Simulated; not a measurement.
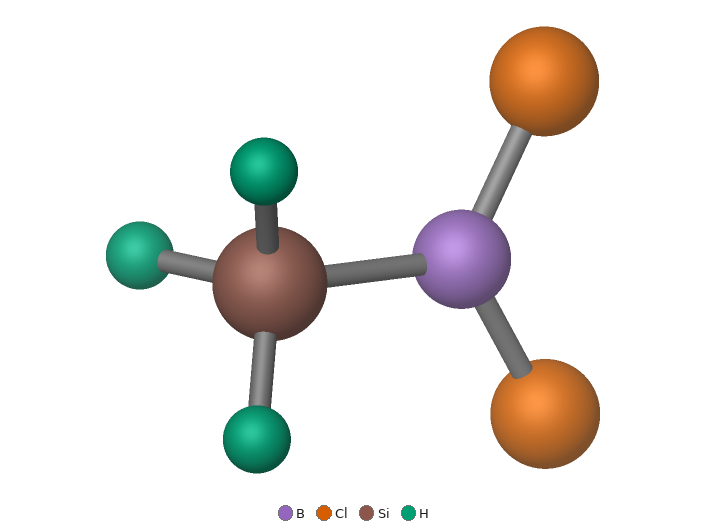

Source: calculation with the program.

Rendered structure (ball-and-stick style). Every bond is drawn as one stick, whatever its order.

Question: Count the atoms of each element.

Answer: BCl₂H₃Si, 7 atoms: 1 boron, 2 chlorine, 3 hydrogen and 1 silicon.

Question: Count the bonded pairs by element.

Answer: 3 Si–H, 2 B–Cl, 1 B–Si. Sticks follow a distance rule.

Run time: the PBE0-D4/def2-TZVP relaxation behind this (7 atoms in its input) took 12 s (wall time) on 4 threads of Arm Neoverse V1. The host was shared, and the program was a development build.
